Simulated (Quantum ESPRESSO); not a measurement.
# 1T-HfSSe, 1 layer, stepped through the field along the normal, part 3 of 4

Wanted: a table for 1T-HfSSe, 1 layer against the field along the normal, and what can be fitted to it.

Quantum ESPRESSO 7.5; plane-wave DFT, PBE, GBRV ultrasoft pseudopotentials.

So far. Step 2 (Variable-cell relaxation of the reference):  The last row is no step: it is a fresh SCF in the final cell with a new plane-wave basis, -1 meV from the row before.

## Step 5: Band structure, 0 V/Å

Bands along a path place the edges.

Input file m0.bands.in:

```
&control
  prefix = 'm0.bands'
  outdir = './out'
  pseudo_dir = './pseudo'
  calculation = 'bands'
  tefield = .true.
  dipfield = .true.
/
&system
  ibrav = 0
  nat = 3
  ntyp = 3
  ecutwfc = 40
  ecutrho = 200
  occupations = 'smearing'
  smearing = 'fd'
  degauss = 0.002
  edir = 3
  emaxpos = 0.97
  eopreg = 0.04
  eamp = 0.0
  nbnd = 18
/
&electrons
  conv_thr = 1e-07
  mixing_beta = 0.4
  electron_maxstep = 120
  mixing_mode = 'local-TF'
/
ATOMIC_SPECIES
  Se  78.9710  se_pbe_v1.uspp.F.UPF
  Hf  178.4900  hf_pbe_v1.uspp.F.UPF
  S   32.0600  s_pbe_v1.4.uspp.F.UPF
CELL_PARAMETERS angstrom
  3.67791337200000 0.00000000000000 0.00000000000000
  -1.83895668600000 3.18516641300000 0.00000000000000
  0.00000000000000 0.00000000000000 20.36212157500000
ATOMIC_POSITIONS crystal
  Se  0.666666666700 0.333333333300 0.425662042700
  Hf  0.000000000000 0.000000000000 0.505825737200
  S   0.333333333300 0.666666666700 0.574471910900
K_POINTS crystal_b
4
  0.0000000000 0.0000000000 0.0000000000 10
  0.5000000000 0.0000000000 0.0000000000 10
  0.3333333333 0.3333333333 0.0000000000 10
  0.0000000000 0.0000000000 0.0000000000 1
```

Command:

```console
cp -r out/m0.scf.save out/m0.bands.save
cp out/m0.scf.xml out/m0.bands.xml
OMP_NUM_THREADS=1 mpirun -n 4 pw.x -nk 4 -in m0.bands.in > m0.bands.out
```

Output:

```text
[banner, memory and clock lines left out]
Program PWSCF v.7.5 starts

          URL

     Presently no symmetry can be used with electric field

     Atomic positions and unit cell read from directory:
     ./out/m0.bands.save/

     G-vector sticks info

     bravais-lattice index     =            0
     lattice parameter (alat)  =       6.9502  a.u.
     unit-cell volume          =    1609.7308 (a.u.)^3
     number of atoms/cell      =            3
     number of atomic types    =            3
     number of electrons       =        24.00
     number of Kohn-Sham states=           18
     kinetic-energy cutoff     =      40.0000  Ry
     charge density cutoff     =     200.0000  Ry
     Exchange-correlation=  SLA  PW   PBX  PBC
                           (   1   4   3   4   0   0   0)

     celldm(1)=   6.950249  celldm(2)=   0.000000  celldm(3)=   0.000000
     celldm(4)=   0.000000  celldm(5)=   0.000000  celldm(6)=   0.000000

     crystal axes: (cart. coord. in units of alat)
               a(1) = (   1.000000   0.000000   0.000000 )
               a(2) = (  -0.500000   0.866025   0.000000 )
               a(3) = (   0.000000   0.000000   5.536324 )

     reciprocal axes: (cart. coord. in units 2 pi/alat)
               b(1) = (  1.000000  0.577350 -0.000000 )
               b(2) = (  0.000000  1.154701  0.000000 )
               b(3) = (  0.000000 -0.000000  0.180625 )

     PseudoPot. # 1 for Se read from file:
     ./pseudo/se_pbe_v1.uspp.F.UPF
     Pseudo is Ultrasoft + core correction, Zval =  6.0
     Generated by new atomic code, or converted to UPF format
     Using radial grid of  877 points,  6 beta functions with:
                l(1) =   0
                l(2) =   0
                l(3) =   1
                l(4) =   1
                l(5) =   2
                l(6) =   2
     Q(r) pseudized with  8 coefficients,  rinner =    1.300   1.300   1.300
                                                       1.300   1.300

     PseudoPot. # 2 for Hf read from file:
     ./pseudo/hf_pbe_v1.uspp.F.UPF
     Pseudo is Ultrasoft + core correction, Zval = 12.0
     Generated by new atomic code, or converted to UPF format
     Using radial grid of  921 points,  8 beta functions with:
                l(1) =   0
                l(2) =   0
                l(3) =   0
                l(4) =   1
                l(5) =   1
                l(6) =   2
                l(7) =   2
                l(8) =   3
     Q(r) pseudized with  6 coefficients,  rinner =    1.200   1.200   1.200
                                                       1.200   1.200   1.200
                                                       1.200

     PseudoPot. # 3 for S  read from file:
     ./pseudo/s_pbe_v1.4.uspp.F.UPF
     Pseudo is Ultrasoft + core correction, Zval =  6.0
     Generated by new atomic code, or converted to UPF format
     Using radial grid of  907 points,  6 beta functions with:
                l(1) =   0
                l(2) =   0
                l(3) =   1
                l(4) =   1
                l(5) =   2
                l(6) =   2
     Q(r) pseudized with  8 coefficients,  rinner =    1.300   1.300   1.300
                                                       1.300   1.300

     atomic species   valence    mass     pseudopotential
     Se                6.00    78.97100     Se( 1.00)
     Hf               12.00   178.49000     Hf( 1.00)
     S                 6.00    32.06000     S ( 1.00)

     No symmetry found

   Cartesian axes

     site n.     atom                  positions (alat units)
         1        Se     tau(   1) = (   0.5000000   0.2886751   2.3566032  )
         2        Hf     tau(   2) = (   0.0000000   0.0000000   2.8004154  )
         3        S      tau(   3) = (  -0.0000000   0.5773503   3.1804629  )

     number of k points=    31  Fermi-Dirac smearing, width (Ry)=  0.0020
                       cart. coord. in units 2pi/alat
        k(    1) = (   0.0000000   0.0000000   0.0000000), wk =   0.0645161
        k(    2) = (   0.0500000   0.0288675   0.0000000), wk =   0.0645161
        k(    3) = (   0.1000000   0.0577350   0.0000000), wk =   0.0645161
        k(    4) = (   0.1500000   0.0866025   0.0000000), wk =   0.0645161
        k(    5) = (   0.2000000   0.1154701   0.0000000), wk =   0.0645161
        k(    6) = (   0.2500000   0.1443376   0.0000000), wk =   0.0645161
        k(    7) = (   0.3000000   0.1732051   0.0000000), wk =   0.0645161
        k(    8) = (   0.3500000   0.2020726   0.0000000), wk =   0.0645161
        k(    9) = (   0.4000000   0.2309401   0.0000000), wk =   0.0645161
        k(   10) = (   0.4500000   0.2598076   0.0000000), wk =   0.0645161
        k(   11) = (   0.5000000   0.2886751   0.0000000), wk =   0.0645161
        k(   12) = (   0.4833333   0.3175426   0.0000000), wk =   0.0645161
        k(   13) = (   0.4666667   0.3464102   0.0000000), wk =   0.0645161
        k(   14) = (   0.4500000   0.3752777   0.0000000), wk =   0.0645161
        k(   15) = (   0.4333333   0.4041452   0.0000000), wk =   0.0645161
        k(   16) = (   0.4166667   0.4330127   0.0000000), wk =   0.0645161
        k(   17) = (   0.4000000   0.4618802   0.0000000), wk =   0.0645161
        k(   18) = (   0.3833333   0.4907477   0.0000000), wk =   0.0645161
        k(   19) = (   0.3666667   0.5196152   0.0000000), wk =   0.0645161
        k(   20) = (   0.3500000   0.5484828   0.0000000), wk =   0.0645161
        k(   21) = (   0.3333333   0.5773503   0.0000000), wk =   0.0645161
        k(   22) = (   0.3000000   0.5196152   0.0000000), wk =   0.0645161
        k(   23) = (   0.2666667   0.4618802   0.0000000), wk =   0.0645161
        k(   24) = (   0.2333333   0.4041452   0.0000000), wk =   0.0645161
        k(   25) = (   0.2000000   0.3464102   0.0000000), wk =   0.0645161
        k(   26) = (   0.1666667   0.2886751   0.0000000), wk =   0.0645161
        k(   27) = (   0.1333333   0.2309401   0.0000000), wk =   0.0645161
        k(   28) = (   0.1000000   0.1732051   0.0000000), wk =   0.0645161
        k(   29) = (   0.0666667   0.1154701   0.0000000), wk =   0.0645161
        k(   30) = (   0.0333333   0.0577350   0.0000000), wk =   0.0645161
        k(   31) = (   0.0000000   0.0000000   0.0000000), wk =   0.0645161

     Dense  grid:    76985 G-vectors     FFT dimensions: (  32,  32, 180)

     Smooth grid:    54671 G-vectors     FFT dimensions: (  27,  27, 160)

     Check: negative core charge=   -0.000013

     The potential is recalculated from file :
     ./out/m0.bands.save/charge-density

     negative rho (up, down):  1.101E-01 0.000E+00

     Adding external electric field

     Computed dipole along edir(3) :
        Dipole                0.0018 Ry au,          0.0047 Debye
        Dipole field          0.0000 Ry au,

        Potential amp.       -0.0011 Ry
        Total length         36.9397 bohr

     Starting wfcs are   21 randomized atomic wfcs

     Band Structure Calculation
     Davidson diagonalization with overlap

     ethr =  4.17E-10,  avg # of iterations = 62.7

     End of band structure calculation

          k = 0.0000 0.0000 0.0000 (  6767 PWs)   bands (ev):

   -64.1817 -32.8286 -32.7427 -32.7427 -15.0578 -13.8307  -6.2592  -4.6378
    -4.6378  -3.0640  -1.7839  -1.7839  -0.1515  -0.1515   0.4295   2.5629
     3.0749   3.1523

          k = 0.0500 0.0289 0.0000 (  6789 PWs)   bands (ev):

   -64.1815 -32.8277 -32.7469 -32.7437 -15.0305 -13.8297  -6.2275  -4.7179
    -4.6256  -2.9951  -2.0201  -1.8749  -0.1222  -0.0442   0.5022   2.6384
     3.0613   3.1637

          k = 0.1000 0.0577 0.0000 (  6798 PWs)   bands (ev):

   -64.1812 -32.8254 -32.7590 -32.7464 -14.9504 -13.8265  -6.1350  -4.9072
    -4.5916  -2.8742  -2.5298  -2.0868  -0.1488   0.2136   0.6950   2.7361
     2.8754   3.2974

          k = 0.1500 0.0866 0.0000 (  6818 PWs)   bands (ev):

   -64.1806 -32.8218 -32.7776 -32.7506 -14.8232 -13.8211  -5.9933  -5.1244
    -4.5445  -3.2572  -2.6516  -2.3288  -0.2632   0.5242   0.9145   2.5358
     3.1058   3.3400

          k = 0.2000 0.1155 0.0000 (  6812 PWs)   bands (ev):

   -64.1798 -32.8173 -32.8006 -32.7559 -14.6584 -13.8123  -5.8385  -5.3077
    -4.4972  -3.8733  -2.6180  -2.5475  -0.4265   0.8267   1.1148   2.4980
     3.3533   3.3972

          k = 0.2500 0.1443 0.0000 (  6852 PWs)   bands (ev):

   -64.1790 -32.8275 -32.8111 -32.7617 -14.4714 -13.7974  -5.7990  -5.3638
    -4.4641  -4.3888  -2.7163  -2.6979  -0.6022   1.0924   1.2996   2.6702
     3.4242   3.7379

          k = 0.3000 0.1732 0.0000 (  6862 PWs)   bands (ev):

   -64.1782 -32.8527 -32.8062 -32.7676 -14.2855 -13.7692  -5.9820  -5.3083
    -4.6508  -4.4547  -2.8828  -2.8260  -0.7564   1.3166   1.4822   3.0152
     3.5402   4.1032

          k = 0.3500 0.2021 0.0000 (  6872 PWs)   bands (ev):

   -64.1775 -32.8756 -32.8015 -32.7729 -14.1339 -13.7148  -6.2815  -5.3065
    -4.6079  -4.4676  -3.1148  -2.8832  -0.8726   1.5054   1.6583   3.4685
     3.6711   4.0523

          k = 0.4000 0.2309 0.0000 (  6880 PWs)   bands (ev):

   -64.1769 -32.8936 -32.7978 -32.7771 -14.0426 -13.6317  -6.5799  -5.2885
    -4.4915  -4.4893  -3.3110  -2.9052  -0.9512   1.6595   1.8004   3.7125
     3.7854   4.0605

          k = 0.4500 0.2598 0.0000 (  6876 PWs)   bands (ev):

   -64.1765 -32.9051 -32.7954 -32.7798 -14.0024 -13.5538  -6.7895  -5.2392
    -4.5125  -4.4446  -3.4074  -2.9101  -0.9972   1.7658   1.8760   3.6272
     3.8611   4.1572

          k = 0.5000 0.2887 0.0000 (  6854 PWs)   bands (ev):

   -64.1764 -32.9090 -32.7946 -32.7807 -13.9917 -13.5226  -6.8642  -5.2106
    -4.5207  -4.4487  -3.4263  -2.9103  -1.0126   1.8044   1.8936   3.6596
     3.8874   3.9626

          k = 0.4833 0.3175 0.0000 (  6883 PWs)   bands (ev):

   -64.1764 -32.9084 -32.7945 -32.7820 -13.9870 -13.5234  -6.8512  -5.2190
    -4.5271  -4.4380  -3.4274  -2.9801  -0.9527   1.7877   1.8849   3.6746
     3.7861   4.0773

          k = 0.4667 0.3464 0.0000 (  6883 PWs)   bands (ev):

   -64.1763 -32.9067 -32.7943 -32.7854 -13.9734 -13.5259  -6.8123  -5.2435
    -4.5415  -4.4112  -3.4349  -3.1595  -0.7978   1.7440   1.8569   3.6030
     3.7780   4.2468

          k = 0.4500 0.3753 0.0000 (  6891 PWs)   bands (ev):

   -64.1763 -32.9038 -32.7939 -32.7909 -13.9518 -13.5296  -6.7485  -5.2813
    -4.5622  -4.3735  -3.4847  -3.3643  -0.5933   1.6836   1.8096   3.4594
     3.8686   4.4564

          k = 0.4333 0.4041 0.0000 (  6901 PWs)   bands (ev):

   -64.1762 -32.8998 -32.7984 -32.7934 -13.9239 -13.5343  -6.6609  -5.3284
    -4.5978  -4.3271  -3.6887  -3.4384  -0.3715   1.6087   1.7514   3.3275
     3.9674   4.7040

          k = 0.4167 0.4330 0.0000 (  6893 PWs)   bands (ev):

   -64.1761 -32.8947 -32.8073 -32.7928 -13.8921 -13.5392  -6.5514  -5.3802
    -4.6706  -4.2739  -3.8986  -3.4862  -0.1493   1.5149   1.6941   3.2285
     4.0421   4.9657

          k = 0.4000 0.4619 0.0000 (  6897 PWs)   bands (ev):

   -64.1760 -32.8888 -32.8172 -32.7922 -13.8595 -13.5433  -6.4228  -5.4331
    -4.8062  -4.2162  -4.0314  -3.5490   0.0648   1.4046   1.6395   3.1782
     4.0656   5.1335

          k = 0.3833 0.4907 0.0000 (  6889 PWs)   bands (ev):

   -64.1759 -32.8820 -32.8277 -32.7916 -13.8297 -13.5457  -6.2788  -5.4868
    -4.9925  -4.1586  -4.0792  -3.6281   0.2640   1.2917   1.5803   3.1870
     4.0241   5.2118

          k = 0.3667 0.5196 0.0000 (  6885 PWs)   bands (ev):

   -64.1758 -32.8746 -32.8382 -32.7911 -13.8065 -13.5454  -6.1254  -5.5490
    -5.1787  -4.1147  -4.0623  -3.7187   0.4357   1.1973   1.5126   3.2551
     3.9221   5.2551

          k = 0.3500 0.5485 0.0000 (  6897 PWs)   bands (ev):

   -64.1757 -32.8667 -32.8482 -32.7908 -13.7923 -13.5432  -5.9751  -5.6376
    -5.3060  -4.0905  -4.0069  -3.8103   0.5529   1.1491   1.4439   3.3687
     3.7822   5.2745

          k = 0.3333 0.5774 0.0000 (  6897 PWs)   bands (ev):

   -64.1757 -32.8606 -32.8551 -32.7907 -13.7878 -13.5416  -5.8857  -5.7102
    -5.3459  -4.0804  -3.9640  -3.8668   0.5900   1.1484   1.4065   3.4582
     3.6824   5.2793

          k = 0.3000 0.5196 0.0000 (  6903 PWs)   bands (ev):

   -64.1758 -32.8722 -32.8399 -32.7913 -13.8028 -13.5565  -6.0578  -5.5805
    -5.2139  -4.1255  -4.0539  -3.7121   0.5217   1.0524   1.5670   3.2097
     3.9753   5.2691

          k = 0.2667 0.4619 0.0000 (  6907 PWs)   bands (ev):

   -64.1761 -32.8780 -32.8221 -32.7931 -13.8449 -13.6132  -6.1484  -5.5100
    -4.9643  -4.1882  -4.1272  -3.4749   0.4079   0.9021   1.7610   2.9949
     4.2439   5.2641

          k = 0.2333 0.4041 0.0000 (  6895 PWs)   bands (ev):

   -64.1767 -32.8742 -32.8057 -32.7957 -13.9313 -13.6954  -6.0768  -5.4693
    -4.7802  -4.3646  -3.9694  -3.2078   0.2648   0.7664   1.8662   2.8524
     4.1359   5.1045

          k = 0.2000 0.3464 0.0000 (  6911 PWs)   bands (ev):

   -64.1775 -32.8608 -32.8025 -32.7879 -14.0935 -13.7557  -5.8930  -5.4221
    -4.7593  -4.4174  -3.7050  -2.9403   0.1320   0.6207   1.9104   2.6990
     3.7091   4.5608

          k = 0.1667 0.2887 0.0000 (  6893 PWs)   bands (ev):

   -64.1784 -32.8396 -32.8077 -32.7745 -14.3108 -13.7881  -5.7164  -5.4069
    -4.7572  -4.2836  -3.3899  -2.7166   0.0613   0.4781   1.7658   2.6934
     3.2112   4.0500

          k = 0.1333 0.2309 0.0000 (  6865 PWs)   bands (ev):

   -64.1793 -32.8153 -32.8121 -32.7631 -14.5406 -13.8064  -5.7202  -5.3941
    -4.5990  -3.9938  -3.0275  -2.5899   0.0531   0.3579   1.4589   2.7863
     2.8665   3.6162

          k = 0.1000 0.1732 0.0000 (  6849 PWs)   bands (ev):

   -64.1802 -32.8197 -32.7868 -32.7542 -14.7500 -13.8179  -5.9113  -5.2140
    -4.5515  -3.4458  -2.6582  -2.5647   0.0608   0.2363   1.1239   2.6127
     3.0212   3.2862

          k = 0.0667 0.1155 0.0000 (  6821 PWs)   bands (ev):

   -64.1810 -32.8244 -32.7639 -32.7479 -14.9157 -13.8251  -6.0950  -4.9724
    -4.5827  -2.8827  -2.6295  -2.2194   0.0314   0.0863   0.7983   2.7209
     2.8975   3.2682

          k = 0.0333 0.0577 0.0000 (  6813 PWs)   bands (ev):

   -64.1815 -32.8275 -32.7483 -32.7440 -15.0214 -13.8293  -6.2170  -4.7420
    -4.6218  -2.9751  -2.0851  -1.9083  -0.0871  -0.0446   0.5280   2.6620
     3.0308   3.1741

          k = 0.0000 0.0000 0.0000 (  6767 PWs)   bands (ev):

   -64.1817 -32.8286 -32.7427 -32.7427 -15.0578 -13.8307  -6.2592  -4.6378
    -4.6378  -3.0640  -1.7839  -1.7839  -0.1515  -0.1515   0.4295   2.5629
     3.0749   3.1523

     XML data file, pseudopotentials, collected wavefunctions

                                        0.00s GPU  (     588 calls)
```

Elapsed: 18 s, on 4 MPI ranks of AMD EPYC 7R13 (Zen 3), shared host; peak memory 0.39 GiB; 69 s of CPU time.

Band numbers count within the set of bands kept for display. Electronic bands along the path, in eV, zero at the highest filled level of the SCF mesh; v1 is the highest filled band, c1 the lowest empty one:

```
point     v4     v3     v2     v1    c1    c2    c3    c4
    Γ  -2.85  -1.28   0.00   0.00  1.63  1.63  2.21  4.35
    M  -2.74  -2.66  -1.64  -1.13  0.77  3.59  3.68  5.44
    K  -3.56  -2.30  -2.18  -2.08  2.37  2.93  3.19  5.24
    Γ  -2.85  -1.28   0.00   0.00  1.63  1.63  2.21  4.35
```

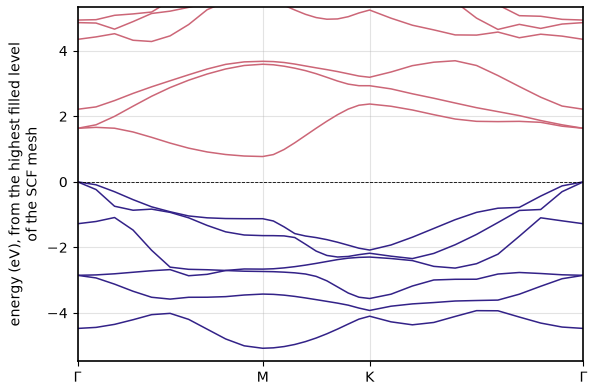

Electronic bands along the path; lines of filled and empty bands in two colours.

Along this path the valence top lies at Γ and the conduction bottom at M.

## Step 6: Ground state, 0.05 V/Å

Input file m1.scf.in:

```
&control
  prefix = 'm1.scf'
  outdir = './out'
  pseudo_dir = './pseudo'
  calculation = 'scf'
  tprnfor = .true.
  tefield = .true.
  dipfield = .true.
/
&system
  ibrav = 0
  nat = 3
  ntyp = 3
  ecutwfc = 40
  ecutrho = 200
  occupations = 'smearing'
  smearing = 'fd'
  degauss = 0.002
  edir = 3
  emaxpos = 0.97
  eopreg = 0.04
  eamp = 0.00097235
  nbnd = 18
/
&electrons
  conv_thr = 1e-09
  mixing_beta = 0.4
  electron_maxstep = 120
  mixing_mode = 'plain'
  startingpot = 'file'
/
ATOMIC_SPECIES
  Se  78.9710  se_pbe_v1.uspp.F.UPF
  Hf  178.4900  hf_pbe_v1.uspp.F.UPF
  S   32.0600  s_pbe_v1.4.uspp.F.UPF
CELL_PARAMETERS angstrom
  3.67791337200000 0.00000000000000 0.00000000000000
  -1.83895668600000 3.18516641300000 0.00000000000000
  0.00000000000000 0.00000000000000 20.36212157500000
ATOMIC_POSITIONS crystal
  Se  0.666666666700 0.333333333300 0.425662042700
  Hf  0.000000000000 0.000000000000 0.505825737200
  S   0.333333333300 0.666666666700 0.574471910900
K_POINTS automatic
  12 12 1 0 0 0
```

Command:

```console
cp -r out/m0.scf.save out/m1.scf.save
OMP_NUM_THREADS=1 mpirun -n 4 pw.x -nk 4 -in m1.scf.in > m1.scf.out
```

Output:

```text
[banner, memory and clock lines left out]
Program PWSCF v.7.5 starts
[...]
number of electrons       =        24.00
     number of Kohn-Sham states=           18
     kinetic-energy cutoff     =      40.0000  Ry
     charge density cutoff     =     200.0000  Ry
[...]
number of k points=    74  Fermi-Dirac smearing, width (Ry)=  0.0020
[...]
Dense  grid:    76985 G-vectors     FFT dimensions: (  32,  32, 180)
[...]
The initial density is read from file :
[...]
negative rho (up, down):  1.101E-01 0.000E+00
[...]
Starting wfcs are   21 randomized atomic wfcs
[...]
negative rho (up, down):  1.101E-01 0.000E+00
[...]
estimated scf accuracy    <       0.00168774 Ry
[...]
negative rho (up, down):  1.101E-01 0.000E+00
[...]
estimated scf accuracy    <       0.01035881 Ry
[...]
negative rho (up, down):  1.101E-01 0.000E+00
[...]
estimated scf accuracy    <       0.00000397 Ry
[...]
negative rho (up, down):  1.101E-01 0.000E+00
[...]
estimated scf accuracy    <       0.00000226 Ry
[...]
negative rho (up, down):  1.101E-01 0.000E+00
[...]
estimated scf accuracy    <       0.00000039 Ry
[...]
negative rho (up, down):  1.101E-01 0.000E+00
[...]
estimated scf accuracy    <       0.00000005 Ry
[...]
negative rho (up, down):  1.101E-01 0.000E+00
[...]
estimated scf accuracy    <       0.00000001 Ry
[...]
negative rho (up, down):  1.101E-01 0.000E+00
[...]
estimated scf accuracy    <          1.5E-09 Ry
[...]
negative rho (up, down):  1.101E-01 0.000E+00
[...]
Computed dipole along edir(3) :
        Dipole                0.0323 Ry au,          0.0822 Debye
        Dipole field          0.0003 Ry au,
        E field amplitude [Ha a.u.]:  9.7235E-04
        Potential amp.        0.0532 Ry
        Total length         36.9397 bohr
[...]
the Fermi energy is    -1.4036 ev
!    total energy              =    -226.98834357 Ry
     estimated scf accuracy    <          4.0E-10 Ry
     smearing contrib. (-TS)   =      -0.00000000 Ry
     internal energy E=F+TS    =    -226.98834357 Ry
[...]
one-electron contribution =    -726.96006880 Ry
     hartree contribution      =     363.13261158 Ry
     xc contribution           =    -113.91376348 Ry
     ewald contribution        =     250.75293183 Ry
     electric field correction =      -0.00005471 Ry
     convergence has been achieved in   9 iterations
     negative rho (up, down):  1.101E-01 0.000E+00
[...]
Total force =     0.004379     Total SCF correction =     0.000083
[...]
```

Elapsed: 43 s, on 4 MPI ranks; peak memory 0.81 GiB; 2.9 min of CPU time.

This step gave:

| Quantity | Value |
| --- | --- |
| free energy | -3088.3337 eV |
| Fermi energy | -1.404 eV |
| dipole along the normal | 0.01711 e·Å |
| valence top, on the run's zero | -1.780 eV |
| conduction bottom, on the run's zero | -1.006 eV |
| gap by band count | 0.7739 eV |

(Continued in part 4 of 4.)

[Logs are printed without paths, hosts, clocks, repeated set-up lines and the standing remarks that a program may print on its own settings, such as how far it seeks lower states.]

[Hosts, paths, dates, database ids (printed as entryN), source tags and the programs' standing remarks are cut or masked in the printed files.]

[Maps of the electrostatic potential energy from the unnamed code leave out the sawtooth potential of an applied field or a dipole correction, so their vacuum need not be flat; planar profiles and work functions include it.]
